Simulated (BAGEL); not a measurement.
**SiH3F (SMILES F[SiH3]): B3LYP/6-31G(d) (density fitting with qzvpp-jkfit, spherical functions)**

What is the energy change on altering one bond length of SiH3F at B3LYP/6-31G* (density fitting with qzvpp-jkfit, spherical functions)? 

The calculation is run with BAGEL 1.2.2.

18 further runs of the same task are left out: 1 that didn't finish, 17 set aside as unsound or not needed.

## (1) The molecule

SiH3F: 5 atoms, total charge 0, spin state singlet. SMILES: `F[SiH3]`. Geometry: relaxed at PBE0-D4/def2-TZVP.

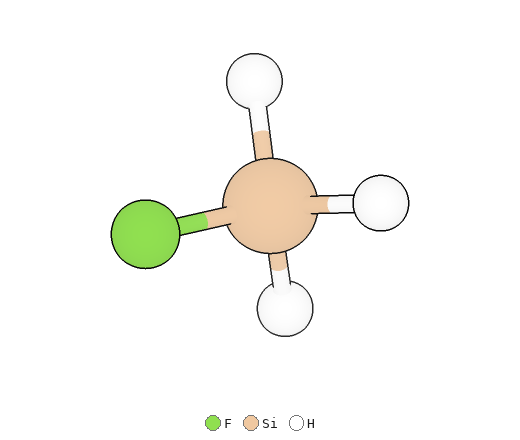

Viewed from a chosen angle; fluorine green, silicon light orange, hydrogen white.

## (2) A single-point energy at B3LYP/6-31G(d) (density fitting with qzvpp-jkfit, spherical functions)

The input, calc.json:

```json
{ "bagel" : [

{
  "title" : "molecule",
  "basis" : "6-31gs.json",
  "df_basis" : "qzvpp-jkfit",
  "angstrom" : "true",
  "geometry" : [
    { "atom" : "F", "xyz" : [   -1.274600,    0.162800,    0.858000 ] },
    { "atom" : "Si", "xyz" : [    0.043300,   -0.019300,   -0.030700 ] },
    { "atom" : "H", "xyz" : [   -0.367800,   -0.192600,   -1.443700 ] },
    { "atom" : "H", "xyz" : [    0.768600,   -1.217900,    0.451600 ] },
    { "atom" : "H", "xyz" : [    0.880500,    1.193400,    0.123400 ] }
  ]
},
{ "title" : "ks", "xc_func" : "b3lyp" },
{ "title" : "print", "file" : "orbitals.molden", "orbitals" : "true" }

]}
```

The basis set 6-31G* is read from a file made from the Basis Set Exchange's data (not shown).

Command:

```console
$ BAGEL_NUM_THREADS=1 BAGEL calc.json > calc.out
```

Log:

```text
* using 1 threads per process

  ===============================================================
  ===============================================================

  *** Geometry ***

  { "atom" : "F", "xyz" : [     -2.408645,      0.307647,      1.621385 ] },
  { "atom" : "Si", "xyz" : [      0.081825,     -0.036472,     -0.058015 ] },
  { "atom" : "H", "xyz" : [     -0.695041,     -0.363961,     -2.728198 ] },
  { "atom" : "H", "xyz" : [      1.452444,     -2.301497,      0.853400 ] },
  { "atom" : "H", "xyz" : [      1.663904,      2.255199,      0.233192 ] },

  Number of auxiliary basis functions:      259

  Since a DF basis is specified, we compute 2- and 3-index integrals:
    o Being stored without compression. Storage requirement is 0.003 GB

  Number of basis functions:       38
  Number of electrons      :       26

    * METHOD: MOLECULE                             0.05

  *** Kohn-Sham DFT ***

    * Removing 6610 points whose weight is below 1.00e-10
    * Grid points: 67920

  === Nuclear Repulsion ===
    63.0428072243

       - DIIS with orbital gradients will be used.

  === KS iteration (b3lyp / 6-31gs.json) ===
      0       -377.30015137          0.19648967           0.10
      1       -365.80233748          0.12810424           0.08
      2       -370.43626854          0.17606434           0.08
      3       -384.67598312          0.21598598           0.07
      4       -381.89412212          0.22789851           0.07
      5       -381.36994351          0.22668015           0.07
      6       -387.54780954          0.17185446           0.07
      7       -367.71681711          0.22698766           0.07
      8       -391.13770968          0.01585146           0.07
      9       -391.15802575          0.01255943           0.07
     10       -391.17514698          0.00463002           0.07
     11       -391.17726046          0.00116336           0.07
     12       -391.17741598          0.00002647           0.07
     13       -391.17741608          0.00000286           0.07
     14       -391.17741608          0.00000032           0.07
     15       -391.17741608          0.00000007           0.07
     16       -391.17741608          0.00000002           0.07
     17       -391.17741608          0.00000000           0.07
    * SCF iteration converged.

    * Permanent dipole moment:
           (   -0.415696,     0.057375,     0.280208) a.u.

    * METHOD: KS                                   1.47

    * METHOD: PRINT                                0.00

  ===============================================================
```

Run time: 1.7 s. Hardware: 1 thread of Arm Neoverse V1, shared host; peak memory 0.15 GiB.

## (3) The distorted shape

The input, input.json:

```json
{ "bagel": [

{
  "title": "molecule",
  "basis": "6-31gs.json",
  "df_basis": "qzvpp-jkfit",
  "angstrom": "true",
  "geometry": [
    { "atom": "F", "xyz": [      -0.781271,       0.370764,       2.553632 ] },
    { "atom": "Si", "xyz": [       0.536629,       0.188664,       1.664932 ] },
    { "atom": "H", "xyz": [      -0.367800,      -0.192600,      -1.443700 ] },
    { "atom": "H", "xyz": [       1.261929,      -1.009936,       2.147232 ] },
    { "atom": "H", "xyz": [       1.373829,       1.401364,       1.819032 ] }
  ]
},

{ "title": "ks", "xc_func": "b3lyp" },

{ "title": "print", "file": "orbitals.molden", "orbitals": "true" }

]}
```

The basis set 6-31G* is read from a file made from the Basis Set Exchange's data (not shown).

Command:

```console
$ BAGEL_NUM_THREADS=1 BAGEL input.json > input.out
```

Log:

```text
* using 1 threads per process

  ===============================================================
  ===============================================================

  *** Geometry ***

  { "atom" : "F", "xyz" : [     -1.476388,      0.700642,      4.825665 ] },
  { "atom" : "Si", "xyz" : [      1.014082,      0.356523,      3.146265 ] },
  { "atom" : "H", "xyz" : [     -0.695041,     -0.363961,     -2.728198 ] },
  { "atom" : "H", "xyz" : [      2.384700,     -1.908502,      4.057680 ] },
  { "atom" : "H", "xyz" : [      2.596161,      2.648194,      3.437472 ] },

  Number of auxiliary basis functions:      259

  Since a DF basis is specified, we compute 2- and 3-index integrals:
    o Being stored without compression. Storage requirement is 0.003 GB

  Number of basis functions:       38
  Number of electrons      :       26

    * METHOD: MOLECULE                             0.06

  *** Kohn-Sham DFT ***

    * Removing 5640 points whose weight is below 1.00e-10
    * Grid points: 68890

  === Nuclear Repulsion ===
    59.4120454618

       - DIIS with orbital gradients will be used.

  === KS iteration (b3lyp / 6-31gs.json) ===
      0       -377.39251005          0.19464603           0.11
      1       -365.90673602          0.11877242           0.08
      2       -370.71944701          0.18631759           0.07
      3       -381.71725271          0.22004518           0.07
      4       -380.11054476          0.21365404           0.07
      5       -379.99508209          0.21289568           0.07
      6       -380.15409849          0.20889886           0.07
      7       -364.06153179          0.14087012           0.07
      8       -378.88739869          0.17770949           0.07
      9       -380.75263909          0.19416060           0.07
     10       -383.98189677          0.19956444           0.07
     11       -381.35655507          0.20628663           0.07
     12       -380.60858369          0.19861402           0.07
     13       -364.97083902          0.15395216           0.07
     14       -381.86685299          0.19569905           0.07
     15       -381.85240589          0.19116652           0.07
     16       -382.04244330          0.19454816           0.07
     17       -382.72180542          0.19740209           0.07
     18       -382.29159106          0.20051719           0.07
     19       -366.04662487          0.17063784           0.07
     20       -385.44001328          0.18406743           0.07
     21       -385.61968701          0.18443099           0.07
     22       -383.96634711          0.19415087           0.07
     23       -384.04823225          0.19009156           0.07
     24       -384.97540971          0.18942204           0.07
     25       -376.16315227          0.20401237           0.07
     26       -390.12837602          0.07973455           0.07
     27       -390.90599700          0.02180893           0.07
     28       -390.83249426          0.02077456           0.07
     29       -390.87343348          0.01970529           0.07
     30       -390.98789045          0.00939310           0.07
     31       -390.97697764          0.01133024           0.07
     32       -390.96574764          0.01279321           0.07
     33       -390.99128195          0.00872255           0.07
     34       -391.01129512          0.00010071           0.07
     35       -391.01129596          0.00007652           0.07
     36       -391.01129730          0.00001614           0.07
     37       -391.01129737          0.00000156           0.07
     38       -391.01129737          0.00000016           0.07
     39       -391.01129737          0.00000002           0.07
     40       -391.01129737          0.00000003           0.07
     41       -391.01129737          0.00000000           0.07
    * SCF iteration converged.

    * Permanent dipole moment:
           (   -0.661140,    -0.053124,    -0.615266) a.u.

    * METHOD: KS                                   3.13

    * METHOD: PRINT                                0.00

  ===============================================================
```

It took 3.6 s on 1 thread of Arm Neoverse V1, shared host; peak memory 0.16 GiB.

## (4) What came out

Level: B3LYP/6-31G* (density fitting with qzvpp-jkfit, spherical functions).

| quantity | value |
| --- | --- |
| first shape: total energy | -391.17742 Eh |
| first shape: dipole moment | 1.28 D |
| first shape: HOMO energy | -9.37 eV |
| first shape: LUMO energy | 0.13 eV |
| first shape: HOMO–LUMO gap | 9.50 eV |
| distorted shape: total energy | -391.01130 Eh |
| distorted shape: dipole moment | 2.30 D |
| distorted shape: HOMO energy | -6.39 eV |
| distorted shape: LUMO energy | -3.85 eV |
| distorted shape: HOMO–LUMO gap | 2.54 eV |
| energy change with the Si2–H3 bond stretched from 1.482 to 3.260 Å | 4.520 eV |

**Reading.** One bond (distorted shape) is far stretched, which a spin-restricted single reference describes badly; a broken-symmetry solution may lie lower. With the Si2–H3 bond stretched from 1.482 to 3.260 Å the energy rises by 4.52 eV (436 kJ/mol). The first shape isn't relaxed at this level, so the change isn't measured from a minimum. A restricted reference can't describe the breaking bond well at this length.
